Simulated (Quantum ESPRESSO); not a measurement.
# Si/GaAs(110) interfaces, stepped through the in-plane cubic lattice constant, part 8 of 11

Aim: how the results for Si/GaAs(110) interfaces change with the in-plane cubic lattice constant.

Quantum ESPRESSO 7.5; plane-wave DFT, LDA, GBRV ultrasoft pseudopotentials.

So far. Step 11 (Variable-cell relaxation, 5.384 Å):  The last row is no step: it is a fresh SCF in the final cell with a new plane-wave basis, -0 meV from the row before. Step 13 (Relaxing cell and ions, 5.384 Å):  The last row is no step: it is a fresh SCF in the final cell with a new plane-wave basis, +1 meV from the row before.

## 17. Relaxing cell and ions, 5.644 Å

System of this step: Si, held at a = 5.644 Å in the (110) plane. Symmetry: Imma, No. 74, orthorhombic system. Conventional cell: a = 3.691 Å, b = 3.991 Å, c = 5.644 Å, α = 90.00°, β = 90.00°, γ = 90.00°. Nearest to Si lie 4 Si at 2.32 to 2.44 Å.

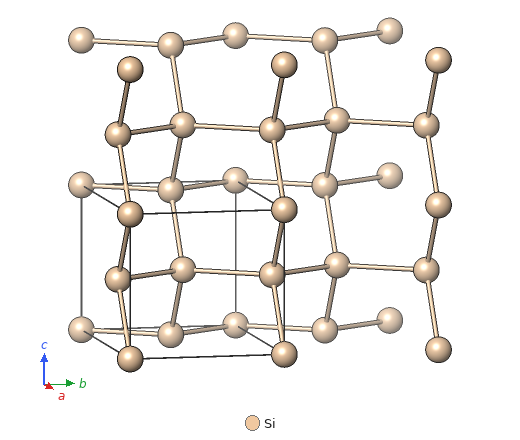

The cell of this step (silicon light orange). 1×2×2 cells are drawn. Some periodic images of atoms are drawn too.

The input, m6.first.relax.in:

```
&control
  prefix = 'm6.first.relax'
  outdir = './out'
  pseudo_dir = './pseudo'
  nstep = 70
  forc_conv_thr = 0.0004
  calculation = 'vc-relax'
/
&system
  ibrav = 0
  nat = 4
  ntyp = 1
  ecutwfc = 48
  ecutrho = 240
  occupations = 'smearing'
  smearing = 'fd'
  degauss = 0.002
/
&electrons
  conv_thr = 1e-09
  mixing_beta = 0.4
  electron_maxstep = 120
/
&ions
/
&cell
  cell_dofree = 'z'
  press_conv_thr = 0.4
/
ATOMIC_SPECIES
  Si  28.0850  si_lda_v1.uspp.F.UPF
CELL_PARAMETERS angstrom
  5.64400000000000 0.00000000000000 0.00000000000000
  0.00000000000000 3.99091067301687 0.00000000000000
  0.00000000000000 0.00000000000000 3.69079419040601
ATOMIC_POSITIONS crystal
  Si  0.000000000000 0.000000000000 0.000000000000
  Si  0.250000000000 0.500000000000 0.000000000000
  Si  0.500000000000 0.500000000000 0.500000000000
  Si  0.750000000000 0.000000000000 0.500000000000
K_POINTS automatic
  3 4 4 0 0 0
```

Command:

```sh
$ OMP_NUM_THREADS=1 mpirun -n 4 pw.x -nk 2 -in m6.first.relax.in > m6.first.relax.out
```

The log of the run:

```text
[banner, memory and clock lines left out]
Program PWSCF v.7.5 starts
[...]
Message from routine setup:
[...]
number of electrons       =        16.00
     number of Kohn-Sham states=           12
     kinetic-energy cutoff     =      48.0000  Ry
     charge density cutoff     =     240.0000  Ry
[...]
number of k points=    18  Fermi-Dirac smearing, width (Ry)=  0.0020
[...]
Dense  grid:    35243 G-vectors     FFT dimensions: (  54,  40,  36)
[...]
Starting wfcs are   16 randomized atomic wfcs
[...]
estimated scf accuracy    <       0.11653353 Ry
[...]
estimated scf accuracy    <       0.03133918 Ry
[...]
estimated scf accuracy    <       0.00077277 Ry
[...]
estimated scf accuracy    <       0.00019201 Ry
[...]
estimated scf accuracy    <       0.00000353 Ry
[...]
estimated scf accuracy    <       0.00000181 Ry
[...]
estimated scf accuracy    <       0.00000024 Ry
[...]
estimated scf accuracy    <       0.00000003 Ry
[...]
estimated scf accuracy    <          5.9E-09 Ry
[...]
the Fermi energy is     5.9795 ev
!    total energy              =     -38.49240540 Ry
     estimated scf accuracy    <          5.7E-10 Ry
     smearing contrib. (-TS)   =      -0.00001780 Ry
     internal energy E=F+TS    =     -38.49238760 Ry
[...]
one-electron contribution =       9.48090356 Ry
     hartree contribution      =       2.33310213 Ry
     xc contribution           =     -17.15957216 Ry
     ewald contribution        =     -33.14682113 Ry
     convergence has been achieved in  10 iterations
[...]
Total force =     0.044989     Total SCF correction =     0.000016
[...]
estimated scf accuracy    <       0.00014804 Ry
[...]
estimated scf accuracy    <       0.00002419 Ry
[...]
estimated scf accuracy    <       0.00000162 Ry
[...]
estimated scf accuracy    <       0.00000007 Ry
[...]
estimated scf accuracy    <          1.9E-09 Ry
[...]
the Fermi energy is     5.9226 ev
!    total energy              =     -38.49508079 Ry
     estimated scf accuracy    <          2.3E-10 Ry
     smearing contrib. (-TS)   =      -0.00005867 Ry
     internal energy E=F+TS    =     -38.49502211 Ry
[...]
one-electron contribution =       9.37931610 Ry
     hartree contribution      =       2.33241418 Ry
     xc contribution           =     -17.13400182 Ry
     ewald contribution        =     -33.07275057 Ry
     convergence has been achieved in   6 iterations
[...]
Total force =     0.016845     Total SCF correction =     0.000007
[...]
estimated scf accuracy    <       0.00008738 Ry
[...]
estimated scf accuracy    <       0.00001245 Ry
[...]
estimated scf accuracy    <       0.00000090 Ry
[...]
estimated scf accuracy    <       0.00000009 Ry
[...]
estimated scf accuracy    <          1.0E-09 Ry
[...]
the Fermi energy is     5.8735 ev
!    total energy              =     -38.49569111 Ry
     estimated scf accuracy    <          1.6E-10 Ry
     smearing contrib. (-TS)   =      -0.00009152 Ry
     internal energy E=F+TS    =     -38.49559958 Ry
[...]
one-electron contribution =       9.29323705 Ry
     hartree contribution      =       2.33475673 Ry
     xc contribution           =     -17.11509885 Ry
     ewald contribution        =     -33.00849450 Ry
     convergence has been achieved in   6 iterations
[...]
Total force =     0.000307     Total SCF correction =     0.000009
[...]
estimated scf accuracy    <       0.00000070 Ry
[...]
estimated scf accuracy    <       0.00000010 Ry
[...]
estimated scf accuracy    <          8.1E-09 Ry
[...]
estimated scf accuracy    <          4.2E-10 Ry
[...]
estimated scf accuracy    <          1.8E-11 Ry
[...]
the Fermi energy is     5.8633 ev
!    total energy              =     -38.49570421 Ry
     estimated scf accuracy    <          3.9E-12 Ry
     smearing contrib. (-TS)   =      -0.00008836 Ry
     internal energy E=F+TS    =     -38.49561585 Ry
[...]
one-electron contribution =       9.27667099 Ry
     hartree contribution      =       2.33650079 Ry
     xc contribution           =     -17.11241635 Ry
     ewald contribution        =     -32.99637128 Ry
     convergence has been achieved in   6 iterations
[...]
Total force =     0.001741     Total SCF correction =     0.000001
[...]
estimated scf accuracy    <       0.00000016 Ry
[...]
estimated scf accuracy    <       0.00000005 Ry
[...]
estimated scf accuracy    <          2.0E-09 Ry
[...]
estimated scf accuracy    <          1.2E-11 Ry
[...]
the Fermi energy is     5.8519 ev
!    total energy              =     -38.49571328 Ry
     estimated scf accuracy    <          2.2E-12 Ry
     smearing contrib. (-TS)   =      -0.00007792 Ry
     internal energy E=F+TS    =     -38.49563536 Ry
[...]
one-electron contribution =       9.25933360 Ry
     hartree contribution      =       2.33913472 Ry
     xc contribution           =     -17.11019271 Ry
     ewald contribution        =     -32.98391097 Ry
     convergence has been achieved in   5 iterations
[...]
Total force =     0.001990     Total SCF correction =     0.000000
[...]
estimated scf accuracy    <       0.00000035 Ry
[...]
estimated scf accuracy    <       0.00000012 Ry
[...]
estimated scf accuracy    <          7.0E-10 Ry
[...]
estimated scf accuracy    <          1.3E-11 Ry
[...]
the Fermi energy is     5.8376 ev
!    total energy              =     -38.49572105 Ry
     estimated scf accuracy    <          4.7E-12 Ry
     smearing contrib. (-TS)   =      -0.00005946 Ry
     internal energy E=F+TS    =     -38.49566159 Ry
[...]
one-electron contribution =       9.23903653 Ry
     hartree contribution      =       2.34271039 Ry
     xc contribution           =     -17.10797770 Ry
     ewald contribution        =     -32.96943081 Ry
     convergence has been achieved in   5 iterations
[...]
Total force =     0.001022     Total SCF correction =     0.000000
[...]
estimated scf accuracy    <       0.00000009 Ry
[...]
estimated scf accuracy    <       0.00000002 Ry
[...]
estimated scf accuracy    <          1.5E-09 Ry
[...]
estimated scf accuracy    <          2.0E-11 Ry
[...]
the Fermi energy is     5.8362 ev
!    total energy              =     -38.49572223 Ry
     estimated scf accuracy    <          9.3E-13 Ry
     smearing contrib. (-TS)   =      -0.00005490 Ry
     internal energy E=F+TS    =     -38.49566733 Ry
[...]
one-electron contribution =       9.23771069 Ry
     hartree contribution      =       2.34327150 Ry
     xc contribution           =     -17.10808417 Ry
     ewald contribution        =     -32.96856535 Ry
     convergence has been achieved in   5 iterations
[...]
Total force =     0.000264     Total SCF correction =     0.000000
[...]
number of electrons       =        16.00
     number of Kohn-Sham states=           12
     kinetic-energy cutoff     =      48.0000  Ry
     charge density cutoff     =     240.0000  Ry
[...]
number of k points=    18  Fermi-Dirac smearing, width (Ry)=  0.0020
[...]
Dense  grid:    35951 G-vectors     FFT dimensions: (  54,  40,  36)
[...]
Starting wfcs are   16 randomized atomic wfcs
[...]
estimated scf accuracy    <       0.11261711 Ry
[...]
estimated scf accuracy    <       0.02977940 Ry
[...]
estimated scf accuracy    <       0.00065745 Ry
[...]
estimated scf accuracy    <       0.00010897 Ry
[...]
estimated scf accuracy    <       0.00001086 Ry
[...]
estimated scf accuracy    <       0.00000382 Ry
[...]
estimated scf accuracy    <       0.00000055 Ry
[...]
estimated scf accuracy    <          7.2E-09 Ry
[...]
estimated scf accuracy    <          2.1E-09 Ry
[...]
estimated scf accuracy    <          4.9E-09 Ry
[...]
estimated scf accuracy    <          1.7E-10 Ry
[...]
the Fermi energy is     5.8362 ev
!    total energy              =     -38.49572351 Ry
     estimated scf accuracy    <          5.9E-12 Ry
     smearing contrib. (-TS)   =      -0.00005490 Ry
     internal energy E=F+TS    =     -38.49566860 Ry
[...]
one-electron contribution =       9.23771005 Ry
     hartree contribution      =       2.34327093 Ry
     xc contribution           =     -17.10808424 Ry
     ewald contribution        =     -32.96856535 Ry
     convergence has been achieved in  12 iterations
[...]
Total force =     0.000264     Total SCF correction =     0.000002
[...]
```

The job ended after 27 s (4 MPI ranks of Arm Neoverse V1, shared host; peak memory 0.33 GiB).

The steps of the relaxation:

| step | energy less that of the first step (eV) | largest force (eV/Å) | volume (Å³) |
| --- | --- | --- | --- |
| 1 | 0.0000 | 0.5784 | 83.13 |
| 2 | -0.0364 | 0.2166 | 83.88 |
| 3 | -0.0447 | 0.0040 | 84.46 |
| 4 | -0.0449 | 0.0224 | 84.55 |
| 5 | -0.0450 | 0.0256 | 84.65 |
| 6 | -0.0451 | 0.0131 | 84.75 |
| 7 | -0.0451 | 0.0034 | 84.75 |
| 8 | -0.0451 | 0.0034 | 84.75 |

| cell as run | before | after | change |
| --- | --- | --- | --- |
| a (Å) | 5.644 | 5.644 | +0.0 % |
| b (Å) | 3.991 | 3.991 | -0.0 % |
| c (Å) | 3.691 | 3.763 | +1.9 % |
| volume (Å³/atom) | 20.78 | 21.19 | +1.9 % |

The atoms that moved most (Å, as changes of fractional coordinates times the final cell):

| atom | dx | dy | dz | length |
| --- | --- | --- | --- | --- |
| Si4 | -0.018 | 0.000 | 0.000 | 0.018 |
| Si1 | 0.018 | 0.000 | 0.000 | 0.018 |
| Si3 | 0.018 | 0.000 | 0.000 | 0.018 |
| Si2 | -0.018 | 0.000 | 0.000 | 0.018 |

The relaxed structure:

```cif
data_structure
_symmetry_space_group_name_H-M 'P 1'
_symmetry_Int_Tables_number 1
_cell_length_a 5.6440
_cell_length_b 3.9909
_cell_length_c 3.7626
_cell_angle_alpha 90.000
_cell_angle_beta 90.000
_cell_angle_gamma 90.000
_cell_volume 84.75
loop_
_atom_site_label
_atom_site_type_symbol
_atom_site_fract_x
_atom_site_fract_y
_atom_site_fract_z
_atom_site_occupancy
Si1 Si 0.00310 0.00000 0.00000 1
Si2 Si 0.24690 0.50000 0.00000 1
Si3 Si 0.50310 0.50000 0.50000 1
Si4 Si 0.74690 0.00000 0.50000 1
```

 The last row is no step: it is a fresh SCF in the final cell with a new plane-wave basis, -0 meV from the row before.

Numbers from this step:

| Property | Result |
| --- | --- |
| free energy | -523.7610 eV |
| energy at zero smearing | -523.7606 eV |
| Fermi energy | 5.836 eV |

## 18. Ground state, 5.644 Å

The input, m6.first.bulk.in:

```
&control
  prefix = 'm6.first.bulk'
  outdir = './out'
  pseudo_dir = './pseudo'
  calculation = 'scf'
  tprnfor = .true.
/
&system
  ibrav = 0
  nat = 4
  ntyp = 1
  ecutwfc = 40
  ecutrho = 200
  occupations = 'smearing'
  smearing = 'fd'
  degauss = 0.002
  nbnd = 12
/
&electrons
  conv_thr = 1e-09
  mixing_beta = 0.4
  electron_maxstep = 120
/
ATOMIC_SPECIES
  Si  28.0850  si_lda_v1.uspp.F.UPF
CELL_PARAMETERS angstrom
  5.64400000000000 0.00000000000000 0.00000000000000
  0.00000000000000 3.99091067300000 0.00000000000000
  0.00000000000000 0.00000000000000 3.76255599900000
ATOMIC_POSITIONS crystal
  Si  0.003100976300 0.000000000000 0.000000000000
  Si  0.246899026700 0.500000000000 0.000000000000
  Si  0.503100973300 0.500000000000 0.500000000000
  Si  0.746899023700 0.000000000000 0.500000000000
K_POINTS automatic
  6 8 8 0 0 0
```

Command:

```sh
$ OMP_NUM_THREADS=1 mpirun -n 4 pw.x -nk 4 -in m6.first.bulk.in > m6.first.bulk.out
```

The log of the run:

```text
[banner, memory and clock lines left out]
Program PWSCF v.7.5 starts
[...]
Message from routine setup:
[...]
number of electrons       =        16.00
     number of Kohn-Sham states=           12
     kinetic-energy cutoff     =      40.0000  Ry
     charge density cutoff     =     200.0000  Ry
[...]
number of k points=   100  Fermi-Dirac smearing, width (Ry)=  0.0020
[...]
Dense  grid:    27293 G-vectors     FFT dimensions: (  50,  36,  36)
[...]
Starting wfcs are   16 randomized atomic wfcs
[...]
estimated scf accuracy    <       0.10629843 Ry
[...]
estimated scf accuracy    <       0.02898775 Ry
[...]
estimated scf accuracy    <       0.00062709 Ry
[...]
estimated scf accuracy    <       0.00010626 Ry
[...]
estimated scf accuracy    <       0.00000150 Ry
[...]
estimated scf accuracy    <       0.00000097 Ry
[...]
estimated scf accuracy    <       0.00000002 Ry
[...]
estimated scf accuracy    <          1.5E-09 Ry
[...]
the Fermi energy is     5.8238 ev
!    total energy              =     -38.50616808 Ry
     estimated scf accuracy    <          2.3E-10 Ry
     smearing contrib. (-TS)   =      -0.00001001 Ry
     internal energy E=F+TS    =     -38.50615807 Ry
[...]
one-electron contribution =       9.23591115 Ry
     hartree contribution      =       2.32808071 Ry
     xc contribution           =     -17.10158458 Ry
     ewald contribution        =     -32.96856535 Ry
     convergence has been achieved in   9 iterations
[...]
Total force =     0.000984     Total SCF correction =     0.000001
[...]
```

Run time: 14 s. Hardware: 4 MPI ranks; peak memory 0.34 GiB; 55 s of CPU time.

Read from the output:

```
free energy                          : -523.9031 eV
energy at zero smearing              : -523.9030 eV
Fermi energy                         : 5.824 eV
valence top, on the run's zero       : 5.763 eV
conduction bottom, on the run's zero : 5.892 eV
gap by band count                    : 0.1284 eV
```

(Part 8 of 11 ends here.)

[Logs are printed without paths, hosts, clocks, repeated set-up lines and the standing remarks that a program may print on its own settings, such as how far it seeks lower states.]

[Hosts, paths, dates, database ids (printed as entryN), source tags and the programs' standing remarks are cut or masked in the printed files.]

[Maps of the electrostatic potential energy from the unnamed code leave out the sawtooth potential of an applied field or a dipole correction, so their vacuum need not be flat; planar profiles and work functions include it.]
